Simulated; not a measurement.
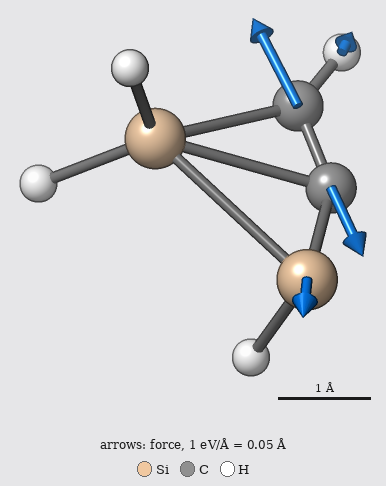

Starting geometry of C₂H₄Si₂ with the computed forces as blue arrows. The picture is a ball-and-stick view, seen from a free direction.



Computed with RKS PBE-D4/def2-SVP.

The input:
```yaml
crystal:
  periodic: [false, false, false]
  atoms:
    - {symbol: Si, position_ang: [-0.606219, 1.376891, -0.881093]}
    - {symbol: C, position_ang: [0.427989, 1.006994, 0.257630]}
    - {symbol: C, position_ang: [1.019585, 0.200633, 0.702050]}
    - {symbol: Si, position_ang: [-0.141090, -0.881749, -0.366002]}
    - {symbol: H, position_ang: [-1.610118, 1.230581, 0.340760]}
    - {symbol: H, position_ang: [1.790893, 0.268465, 1.286039]}
    - {symbol: H, position_ang: [0.322221, -1.444876, -1.744900]}
    - {symbol: H, position_ang: [-1.203261, -1.756939, 0.405517]}
basis:
  gaussian: {orbitals: def2-SVP}
hamiltonian: {xc: pbe, dispersion: d4}
relax: {f_tol: 0.03, max_steps: 250}
```

Run as
```bash
dft run in.yaml --threads 2 --pin off --events-out ev --progress --plain --max-ram 4352MiB
```

Is this structure relaxed? If not, where do the atoms go?

It isn't relaxed: the largest force vector, on C3, is 24.01 eV/Å. The final displacements follow the starting forces only in part (cosine between the two patterns 0.42). The largest move after the best rigid fit is that of H5, 0.49 Å. Largest moves by element: H 0.49 Å, Si 0.36 Å, C 0.23 Å. Among the contacts that change: Si1–C3 2.556 → 3.059 Å, Si1–C2 1.582 → 1.832 Å, C2–C3 1.094 → 1.323 Å, Si1–Si4 2.363 → 2.588 Å. Among the angles between lasting bonds that change: Si1–Si4–C3 72.6° → 84.9°, C2–C3–H6 128.5° → 139.8°, C2–Si1–H5 80.7° → 91.6°. The energy falls by 469.4 kJ/mol in 8 geometry steps. Largest force component: 19 eV/Å at the start, 0.023 eV/Å at the end.

Run time: the run behind this (8 atoms in its input) took 20 s of wall time on 2 threads of Arm Neoverse N1. The host was shared, and the program was a development build.
